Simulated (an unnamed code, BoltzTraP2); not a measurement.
**NaTlCl2 (invented, CuAu-ordered zincblende type): deformation potentials from strained cells**

Wanted: volume and shear deformation potentials of NaTlCl2 (invented, CuAu-ordered zincblende type), with elastic constants from the same runs. The cell was relaxed beforehand at this level; its volume lies 10.2 % under that of the starting entry.

Program: the unnamed code. Level of theory: DFT LDA, scalar-relativistic, plane waves, PAW. Results are calculated unless marked as measured.

### 1. The structure

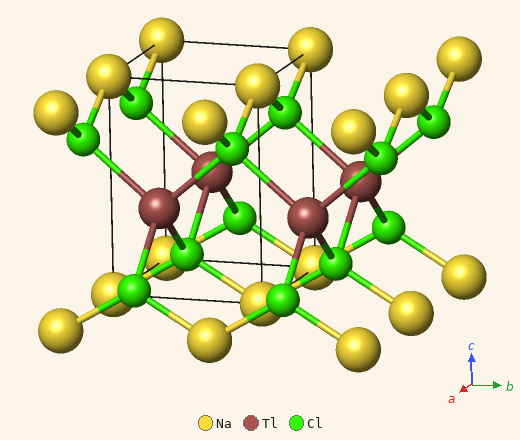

Start, viewed slightly off an axis; sodium yellow, thallium brown, chlorine green. 2×2×1 cells are drawn. Some periodic images of atoms are drawn too.

### 2. Tighter thresholds

The runs that follow take small differences, which need a base closer to rest than an ordinary relaxation gives.

input.yaml reads:

```yaml
crystal:
  lattice:
    - [4.5447756221, 0.0, 0.0]
    - [0.0, 4.5447756221, 0.0]
    - [0.0, 0.0, 6.4584046359]
  atoms:
    - { symbol: Na, position: [0.0, 0.0, 0.0] }
    - { symbol: Tl, position: [0.5, 0.5, 0.5] }
    - { symbol: Cl, position: [0.0, 0.5, 0.2055821477] }
    - { symbol: Cl, position: [0.5, 0.0, 0.7944178523] }
kpoints:
  mp_grid: { grid: [6, 6, 4] }
hamiltonian:
  xc: lda
scf:
  occupations: { method: fixed }
output:
  forces: true
  stress: true
  eigenvalues: true
relax:
  adjacent_minimum: "off"
  f_tol: 0.001
  max_steps: 60
  cell: { stress_tol: 0.01 }
```

Launch:

```bash
dft run input.yaml --threads 2 --pin off --max-ram 5120MiB --backend cpu --events-out ev --progress --plain --runs-dir out
```

Numbers of over 12 decimals in the logs are rounded to 6 here.

The log of the run:

```text
Engine: dft, aarch64-unknown-linux-gnu
Pseudopotentials: kind: paw
Pseudopotential: Na, paw, valence charge 9, recommended cutoff 420 eV (normal), Na.paw
Pseudopotential: Tl, paw, valence charge 13, recommended cutoff 420 eV (normal), Tl.paw
Pseudopotential: Cl, paw, valence charge 7, recommended cutoff 420 eV (normal), Cl.paw
Functional definition: SPW92
  exchange = slater_x
[...]
cell:  # Å, volume = 132.8480 Å³
    - [4.436733, 0, -1.466880951738769e-17]
    - [0, 4.436733, 0]
    - [-2.0845277141857123e-17, 0, 6.748830]
  atoms:
    - { symbol: Na, position: [0, 0, 0] }
    - { symbol: Tl, position: [0.500000, 0.500000, 0.500000] }
    - { symbol: Cl, position: [-1.3225978511725722e-19, 0.500000, 0.208935] }
    - { symbol: Cl, position: [0.500000, 0, 0.791065] }
[key lines of the parts left out:]
SCF converged after 5 iterations
Free energy (F): -14706.121095 eV
Fermi energy:    1.472776 eV
P = ⅓ Tr σ = 0.0000 GPa (0.000 kbar)
```

Elapsed: 45 s, on 2 threads of Arm Neoverse V1, shared host; peak memory 0.38 GiB; 88 s of CPU time.

Relaxation path:

| step | energy less that of the first step (eV) | largest force component (eV/Å) | pressure (GPa) | volume (Å³) |
| --- | --- | --- | --- | --- |
| 1 | 0.0000 | 0.0030 | -0.02 | 133.40 |
| 2 | 0.0000 | 0.0012 | -0.01 | 133.32 |
| 3 | 0.0000 | 0.0007 | 0.00 | 133.21 |
| 4 | -0.0001 | 0.0040 | -0.01 | 133.27 |
| 5 | -0.0002 | 0.0198 | -0.12 | 133.45 |
| 6 | -0.0004 | 0.0064 | -0.02 | 133.22 |
| 7 | -0.0006 | 0.0034 | -0.02 | 133.06 |
| 8 | -0.0006 | 0.0006 | -0.01 | 132.80 |
| 9 | -0.0006 | 0.0000 | 0.00 | 132.86 |
| 10 | -0.0006 | 0.0001 | 0.00 | 132.85 |
| 11* | -0.0006 | 0.0001 | 0.00 | 132.85 |

Relaxation steps marked * repeat the geometry before them on a plane-wave basis chosen anew for their cell, so energy and pressure can jump there.

Forces are held to the 8 operations that the run works with; a distortion that breaks them can't arise in this run.

| conventional cell, symmetrised | before | after | change |
| --- | --- | --- | --- |
| a (Å) | 4.545 | 4.437 | -2.4 % |
| b (Å) | 4.545 | 4.437 | -2.4 % |
| c (Å) | 6.458 | 6.749 | +4.5 % |
| volume (Å³/atom) | 33.35 | 33.21 | -0.4 % |

The atoms that moved most (Å, as changes of fractional coordinates times the final cell):

| atom | dx | dy | dz | length |
| --- | --- | --- | --- | --- |
| Cl4 | 0.000 | 0.000 | -0.023 | 0.023 |
| Cl3 | 0.000 | 0.000 | 0.023 | 0.023 |

Final coordinates:

```xyz
4
Lattice="4.4367 0.0000 0.0000 0.0000 4.4367 0.0000 0.0000 0.0000 6.7488" Properties=species:S:1:pos:R:3 pbc="T T T"
Na    0.0000    0.0000    0.0000
Tl    2.2184    2.2184    3.3744
Cl    0.0000    2.2184    1.4101
Cl    2.2184    0.0000    5.3388
```

Numbers from this step:

| Property | Result |
| --- | --- |
| free energy | -14706.1211 eV |
| pressure | 3.09e-6 GPa |
| energy per atom | -3676.5303 eV |
| volume per atom | 33.21 Å³ |
| VBM k | -0.5, -0.5, -0.5 |
| CBM k | 0, 0, -0.5 |
| gap on the ground-state mesh | 3.017 eV |
| direct gap on the ground-state mesh | 3.402 eV |

### 3. Curvature at the band edges

The curvature is taken from levels at small steps around each extremum, in 13 directions and at two step lengths.

input.yaml reads:

```yaml
crystal:
  lattice:
    - [4.4367331918, 0.0, 0.0]
    - [0.0, 4.4367331918, 0.0]
    - [0.0, 0.0, 6.7488301537]
  atoms:
    - { symbol: Na, position: [0.0, 0.0, 0.0] }
    - { symbol: Tl, position: [0.5, 0.5, 0.5] }
    - { symbol: Cl, position: [0.0, 0.5, 0.2089353887] }
    - { symbol: Cl, position: [0.5, 0.0, 0.7910646113] }
kpoints:
  mp_grid: { grid: [6, 6, 4] }
hamiltonian:
  xc: lda
scf:
  occupations: { method: gaussian, width: 0.01 }
  n_extra_bands: 10
output:
  eigenvalues: true
  eigenstates:
    kpoints:
      - [0.0, 0.0, -0.5]
      - [0.005649024, 0.0, -0.5]
      - [0.0, 0.005649024, -0.5]
      - [0.0, 0.0, -0.491407123]
      - [0.003994463, 0.003994463, -0.5]
      - [0.003994463, -0.003994463, -0.5]
      - [0.003994463, 0.0, -0.493923918]
      - [0.003994463, 0.0, -0.506076082]
      [... 257 more points cut here ...]
checkpoint:
  read: start.run
  write: ck
  compress: false
  write_wavefunctions: false
  write_every: 100000
```

The log of the run:

```text
[...]
Crystal: 4 atoms, lattice volume = 132.848 Å³
Basis set: ecut = 420 eV, 2607 PW (Γ)
Bands: 28, of which v1, the nominal top of the filled ones, is band 18 counted from 1 (17 counted from 0)
Symmetry: 8 space group operations
[...]
k-points: 30 of 144 (time reversal used)
[...]
--- Band table (eV; the first three rows and the last of 30) ---
  k-point 0: bands = [... 14 lower, -0.3579, -0.0893, -0.0893, 0.3321, 5.1918, 6.4209, 7.0717, 7.0717, ... 6 higher]
  k-point 1: bands = [... 14 lower, -0.4911, -0.1572, -0.1572, 0.7524, 4.8307, 6.7724, 7.1000, 7.1000, ... 6 higher]
  k-point 2: bands = [... 14 lower, -0.3774, -0.2785, -0.2785, 1.0876, 4.4898, 7.1290, 7.1290, 7.2260, ... 6 higher]
  k-point 29: bands = [... 14 lower, -0.7373, -0.7373, -0.6093, 1.4728, 5.2937, 5.2937, 7.8977, 8.1553, ... 6 higher]
[key lines of the parts left out:]
SCF converged after 2 iterations
Free energy (F): -14706.121095 eV
Fermi energy:    2.981266 eV
```

Run time: 40 s. Hardware: 2 threads; peak memory 0.67 GiB.

Numbers from this step:

```yaml
gap: 3.017 eV
least_direct_gap_at_the_extrema: 3.402 eV
```

Principal masses from central differences at 0.008 and 0.03 1/Å; none where several bands meet, where no mass tensor could be fitted or where the gap at the point is too small for a parabola. Band extrema:

| band | point | k1 | k2 | k3 | valleys in the zone | degeneracy | E - E_VBM (eV) | direct gap there (eV) | m1 (m_e) | m2 (m_e) | m3 (m_e) | DOS mass of one valley (m_e) | conductivity mass (m_e) | non-parabolicity (1/eV) |
| --- | --- | --- | --- | --- | --- | --- | --- | --- | --- | --- | --- | --- | --- | --- |
| conduction | Z | 0 | 0 | -0.5 | 1 | 1 | 3.017 | 3.402 | 0.453 | 0.453 | 0.486 | 0.464 | 0.463 | - |
| conduction | M | -0.5 | -0.5 | 0 | 1 | 2 | 3.226 | 3.642 | - | - | - | - | - | - |
| conduction | R | 0 | -0.5 | -0.5 | 2 | 1 | 3.312 | 4.057 | 0.675 | 1.28 | 47.3 | 3.44 | 1.31 | - |
| valence | A | -0.5 | -0.5 | -0.5 | 1 | 1 | 0 | 3.821 | 0.908 | 1.89 | 1.89 | 1.48 | 1.39 | - |
| valence | (0.13,-0.5,0) | 0.1305 | -0.5 | 0 | 4 | 1 | -0.2103 | 3.522 | 1.11 | 2.35 | 4.15 | 2.21 | 1.92 | - |

The refined gap is 3.017 eV, within a few meV of the value on the ground-state mesh. Spin–orbit coupling is left out, and with these heavy atoms it can move the edges and change the masses.

### 4. Strained cell: uniform, +0.5 %

Uniform scaling of the cell gives the volume potentials and the stiffness against it.

The cell differs from the one that the last finished run ended in (a 4.437 → 4.459 Å, b 4.437 → 4.459 Å, c 6.749 → 6.783 Å).

input.yaml reads:

```yaml
crystal:
  lattice:
    - [4.4589168577, 0.0, 0.0]
    - [0.0, 4.4589168577, 0.0]
    - [0.0, 0.0, 6.7825743045]
  atoms:
    - { symbol: Na, position: [0.0, 0.0, 0.0] }
    - { symbol: Tl, position: [0.5, 0.5, 0.5] }
    - { symbol: Cl, position: [0.0, 0.5, 0.2089353887] }
    - { symbol: Cl, position: [0.5, 0.0, 0.7910646113] }
kpoints:
  mp_grid: { grid: [4, 4, 4] }
hamiltonian:
  xc: lda
scf:
  occupations: { method: gaussian, width: 0.01 }
  n_extra_bands: 8
output:
  forces: true
  stress: true
  eigenvalues: true
  eigenstates:
    kpoints:
      - [0.0, 0.0, 0.5]
      - [0.5, 0.5, 0.0]
      - [0.0, 0.5, 0.5]
      - [0.5, 0.0, 0.5]
      - [0.5, 0.5, 0.5]
  write_potential: true
  volumetric_format: npy
relax:
  adjacent_minimum: "off"
  f_tol: 0.002
  max_steps: 30
```

The log of the run:

```text
[...]
--- Relaxed structure (3 steps of the walk, 3 accepted, 0 SCFs on fresh bases) ---
  F+E_penalty+E_count = -14706.11920892 eV   max|allowed force component| = 9.352e-6 eV/Å
  atoms:
    - { symbol: Na, position: [0, 0.0, 0.0] }
    - { symbol: Tl, position: [0.500000, 0.500000, 0.500000] }
    - { symbol: Cl, position: [0, 0.500000, 0.209663] }
    - { symbol: Cl, position: [0.500000, 0.0, 0.790337] }
[key lines of the parts left out:]
SCF converged after 4 iterations
Free energy (F): -14706.119209 eV
Fermi energy:    2.851407 eV
P = ⅓ Tr σ = -0.2783 GPa (-2.783 kbar)
```

It took 8.7 s on 2 threads; peak memory 0.36 GiB.

Hardly anything moved in the relaxation; the energy changed by under 0.2 meV an atom.

A gap read on the k-mesh alone can miss the band edges.

From the run's Fermi level; bands 1 to 18 are filled. Levels at the listed points:

| k1 | k2 | k3 | band 16 (eV) | band 17 (eV) | band 18 (eV) | band 19 (eV) | band 20 (eV) | band 21 (eV) |
| --- | --- | --- | --- | --- | --- | --- | --- | --- |
| 0 | 0 | 0.5 | -3.221 | -3.221 | -1.896 | 1.517 | 4.128 | 4.128 |
| 0.5 | 0.5 | 0 | -3.609 | -3.47 | -1.917 | 1.744 | 1.744 | 4.938 |
| 0 | 0.5 | 0.5 | -3.227 | -3.159 | -2.244 | 1.822 | 3.507 | 4.17 |
| 0.5 | 0 | 0.5 | -3.227 | -3.159 | -2.244 | 1.822 | 3.507 | 4.17 |
| 0.5 | 0.5 | 0.5 | -3.669 | -3.546 | -1.517 | 2.322 | 2.322 | 4.892 |

The pressure is -0.28 GPa.

### 5. Strained cell: uniform, -0.5 %

The same strain reversed: the difference of the two runs gives the linear term.

The cell differs from the one that the last finished run ended in (a 4.459 → 4.415 Å, b 4.459 → 4.415 Å, c 6.783 → 6.715 Å).

Edit input.yaml of step 4 so:

```diff
@@ -2,5 +2,5 @@
   lattice:
-    - [4.4589168577, 0.0, 0.0]
-    - [0.0, 4.4589168577, 0.0]
-    - [0.0, 0.0, 6.7825743045]
+    - [4.4145495258, 0.0, 0.0]
+    - [0.0, 4.4145495258, 0.0]
+    - [0.0, 0.0, 6.715086003]
   atoms:
```

The log of the run:

```text
[...]
Crystal: 4 atoms, lattice volume = 130.865 Å³
Basis set: ecut = 420 eV, 2591 PW (Γ)
Bands: 26, of which v1, the nominal top of the filled ones, is band 18 counted from 1 (17 counted from 0)
Symmetry: 8 space group operations
[...]
k-points: 18 of 64 (time reversal used)
[...]
k-point 17: bands = [... 14 lower, -0.6547, -0.6547, -0.5216, 1.6151, 5.4165, 5.4165, 8.0537, 8.2739, ... 4 higher]
--- Relaxed structure (3 steps of the walk, 3 accepted, 0 SCFs on fresh bases) ---
  F+E_penalty+E_count = -14706.11912946 eV   max|allowed force component| = 7.419e-6 eV/Å
  atoms:
    - { symbol: Na, position: [0, 0.0, 0] }
    - { symbol: Tl, position: [0.5, 0.5, 0.500000] }
    - { symbol: Cl, position: [0, 0.5, 0.208224] }
    - { symbol: Cl, position: [0.5, 0.0, 0.791776] }
[key lines of the parts left out:]
SCF converged after 4 iterations
Free energy (F): -14706.119129 eV
Fermi energy:    3.114476 eV
P = ⅓ Tr σ = 0.3012 GPa (3.012 kbar)
```

It took 8.5 s on 2 threads; peak memory 0.35 GiB.

No atom moved by 0.005 Å in the relaxation.

From the run's Fermi level; bands 1 to 18 are filled. Levels at the listed points:

| k1 | k2 | k3 | band 16 (eV) | band 17 (eV) | band 18 (eV) | band 19 (eV) | band 20 (eV) | band 21 (eV) |
| --- | --- | --- | --- | --- | --- | --- | --- | --- |
| 0 | 0 | 0.5 | -3.299 | -3.299 | -1.891 | 1.499 | 4.168 | 4.168 |
| 0.5 | 0.5 | 0 | -3.704 | -3.56 | -1.932 | 1.689 | 1.689 | 4.998 |
| 0 | 0.5 | 0.5 | -3.307 | -3.233 | -2.262 | 1.785 | 3.541 | 4.204 |
| 0.5 | 0 | 0.5 | -3.307 | -3.233 | -2.262 | 1.785 | 3.541 | 4.204 |
| 0.5 | 0.5 | 0.5 | -3.769 | -3.636 | -1.499 | 2.302 | 2.302 | 4.939 |

The pressure is 0.30 GPa.

### 6. Strained cell: along x, +0.5 %

A stretch along x gives the potentials and stresses for that axis.

The cell differs from the one that the last finished run ended in (a 4.415 → 4.459 Å, b 4.415 → 4.437 Å, c 6.715 → 6.749 Å).

Edit input.yaml of step 5 so:

```diff
@@ -2,5 +2,5 @@
   lattice:
-    - [4.4145495258, 0.0, 0.0]
-    - [0.0, 4.4145495258, 0.0]
-    - [0.0, 0.0, 6.715086003]
+    - [4.4589168577, 0.0, 0.0]
+    - [0.0, 4.4367331918, 0.0]
+    - [0.0, 0.0, 6.7488301537]
   atoms:
```

The log of the run:

```text
[...]
Crystal: 4 atoms, lattice volume = 133.512 Å³
Basis set: ecut = 420 eV, 2623 PW (Γ)
Bands: 26, of which v1, the nominal top of the filled ones, is band 18 counted from 1 (17 counted from 0)
Symmetry: 4 space group operations
[...]
k-points: 27 of 64 (time reversal used)
[...]
--- Relaxed structure (4 steps of the walk, 4 accepted, 0 SCFs on fresh bases) ---
  F+E_penalty+E_count = -14706.12075607 eV   max|allowed force component| = 5.551e-4 eV/Å
  atoms:
    - { symbol: Na, position: [-1.2547914391565943e-19, 0.0, -0.000497818] }
    - { symbol: Tl, position: [0.5, 0.5, 0.499511] }
    - { symbol: Cl, position: [1.5164975973280463e-19, 0.5, 0.209537] }
    - { symbol: Cl, position: [0.5, 0.0, 0.791450] }
[key lines of the parts left out:]
SCF converged after 4 iterations
Free energy (F): -14706.120756 eV
Fermi energy:    2.939282 eV
P = ⅓ Tr σ = -0.0908 GPa (-0.908 kbar)
```

The job ended after 16 s (2 threads; peak memory 0.38 GiB).

No atom moved by 0.005 Å in the relaxation.

From the run's Fermi level; bands 1 to 18 are filled. Levels at the listed points:

| k1 | k2 | k3 | band 16 (eV) | band 17 (eV) | band 18 (eV) | band 19 (eV) | band 20 (eV) | band 21 (eV) |
| --- | --- | --- | --- | --- | --- | --- | --- | --- |
| 0 | 0 | 0.5 | -3.259 | -3.243 | -1.895 | 1.509 | 4.117 | 4.156 |
| 0.5 | 0.5 | 0 | -3.64 | -3.5 | -1.921 | 1.711 | 1.74 | 4.959 |
| 0 | 0.5 | 0.5 | -3.264 | -3.194 | -2.256 | 1.811 | 3.517 | 4.16 |
| 0.5 | 0 | 0.5 | -3.252 | -3.182 | -2.245 | 1.82 | 3.51 | 4.186 |
| 0.5 | 0.5 | 0.5 | -3.703 | -3.576 | -1.509 | 2.303 | 2.336 | 4.912 |

### 7. Strained cell: along x, -0.5 %

The same strain reversed: the difference of the two runs gives the linear term.

The cell differs from the one that the last finished run ended in (a 4.459 → 4.415 Å).

Edit input.yaml of step 6 so:

```diff
@@ -2,3 +2,3 @@
   lattice:
-    - [4.4589168577, 0.0, 0.0]
+    - [4.4145495258, 0.0, 0.0]
     - [0.0, 4.4367331918, 0.0]
```

The log of the run:

```text
[...]
Crystal: 4 atoms, lattice volume = 132.184 Å³
Basis set: ecut = 420 eV, 2599 PW (Γ)
Bands: 26, of which v1, the nominal top of the filled ones, is band 18 counted from 1 (17 counted from 0)
Symmetry: 4 space group operations
[...]
k-points: 27 of 64 (time reversal used)
[...]
k-point 26: bands = [... 14 lower, -0.7100, -0.7095, -0.5810, 1.5162, 5.3117, 5.3453, 7.9445, 8.1967, ... 4 higher]
--- Relaxed structure (4 steps of the walk, 4 accepted, 0 SCFs on fresh bases) ---
  F+E_penalty+E_count = -14706.12075334 eV   max|allowed force component| = 4.870e-4 eV/Å
  atoms:
    - { symbol: Na, position: [0.0, 0.0, 0.00051561] }
    - { symbol: Tl, position: [0.5, 0.5, 0.500488] }
    - { symbol: Cl, position: [0.0, 0.5, 0.208332] }
    - { symbol: Cl, position: [0.5, 0.0, 0.790664] }
[key lines of the parts left out:]
SCF converged after 4 iterations
Free energy (F): -14706.120753 eV
Fermi energy:    3.023833 eV
P = ⅓ Tr σ = 0.0935 GPa (0.935 kbar)
```

It took 15 s on 2 threads; peak memory 0.38 GiB; 30 s of CPU time.

Hardly anything moved in the relaxation; the energy changed by under 0.2 meV an atom.

From the run's Fermi level; bands 1 to 18 are filled. Levels at the listed points:

| k1 | k2 | k3 | band 16 (eV) | band 17 (eV) | band 18 (eV) | band 19 (eV) | band 20 (eV) | band 21 (eV) |
| --- | --- | --- | --- | --- | --- | --- | --- | --- |
| 0 | 0 | 0.5 | -3.276 | -3.26 | -1.892 | 1.508 | 4.139 | 4.179 |
| 0.5 | 0.5 | 0 | -3.67 | -3.529 | -1.928 | 1.694 | 1.723 | 4.992 |
| 0 | 0.5 | 0.5 | -3.27 | -3.197 | -2.249 | 1.797 | 3.531 | 4.215 |
| 0.5 | 0 | 0.5 | -3.282 | -3.21 | -2.26 | 1.787 | 3.537 | 4.189 |
| 0.5 | 0.5 | 0.5 | -3.733 | -3.605 | -1.508 | 2.288 | 2.321 | 4.921 |

### 8. Strained cell: along z, +0.5 %

A stretch along z gives the potentials and stresses for that axis.

The cell differs from the one that the last finished run ended in (a 4.415 → 4.437 Å, c 6.749 → 6.783 Å).

Edit input.yaml of step 7 so:

```diff
@@ -2,5 +2,5 @@
   lattice:
-    - [4.4145495258, 0.0, 0.0]
+    - [4.4367331918, 0.0, 0.0]
     - [0.0, 4.4367331918, 0.0]
-    - [0.0, 0.0, 6.7488301537]
+    - [0.0, 0.0, 6.7825743045]
   atoms:
```

The log of the run:

```text
[...]
Crystal: 4 atoms, lattice volume = 133.512 Å³
Basis set: ecut = 420 eV, 2623 PW (Γ)
Bands: 26, of which v1, the nominal top of the filled ones, is band 18 counted from 1 (17 counted from 0)
Symmetry: 8 space group operations
[...]
k-points: 18 of 64 (time reversal used)
[...]
k-point 17: bands = [... 14 lower, -0.7637, -0.7637, -0.6389, 1.4178, 5.2408, 5.2408, 7.8347, 8.1106, ... 4 higher]
--- Relaxed structure (2 steps of the walk, 2 accepted, 0 SCFs on fresh bases) ---
  F+E_penalty+E_count = -14706.12071861 eV   max|allowed force component| = 1.601e-3 eV/Å
  atoms:
    - { symbol: Na, position: [0, 0.0, 0.0] }
    - { symbol: Tl, position: [0.5, 0.5, 0.500000] }
    - { symbol: Cl, position: [0, 0.5, 0.209369] }
    - { symbol: Cl, position: [0.5, 0.0, 0.790631] }
[key lines of the parts left out:]
SCF converged after 4 iterations
Free energy (F): -14706.120719 eV
Fermi energy:    2.934025 eV
P = ⅓ Tr σ = -0.1050 GPa (-1.050 kbar)
```

The job ended after 6.5 s (2 threads; peak memory 0.36 GiB; 13 s of CPU time).

From the run's Fermi level; bands 1 to 18 are filled. Levels at the listed points:

| k1 | k2 | k3 | band 16 (eV) | band 17 (eV) | band 18 (eV) | band 19 (eV) | band 20 (eV) | band 21 (eV) |
| --- | --- | --- | --- | --- | --- | --- | --- | --- |
| 0 | 0 | 0.5 | -3.237 | -3.237 | -1.893 | 1.516 | 4.15 | 4.15 |
| 0.5 | 0.5 | 0 | -3.638 | -3.498 | -1.925 | 1.726 | 1.726 | 4.969 |
| 0 | 0.5 | 0.5 | -3.244 | -3.174 | -2.248 | 1.798 | 3.528 | 4.199 |
| 0.5 | 0 | 0.5 | -3.244 | -3.174 | -2.248 | 1.798 | 3.528 | 4.199 |
| 0.5 | 0.5 | 0.5 | -3.698 | -3.573 | -1.516 | 2.307 | 2.307 | 4.901 |

(Continued in part 2 of 2.)

[Launcher and loader lines and one remark on files are left out of these logs.]

[Logs are printed without paths, hosts, clocks, repeated set-up lines and the standing remarks that a program may print on its own settings, such as how far it seeks lower states.]

[Hosts, paths, dates, database ids (printed as entryN), source tags and the programs' standing remarks are cut or masked in the printed files.]
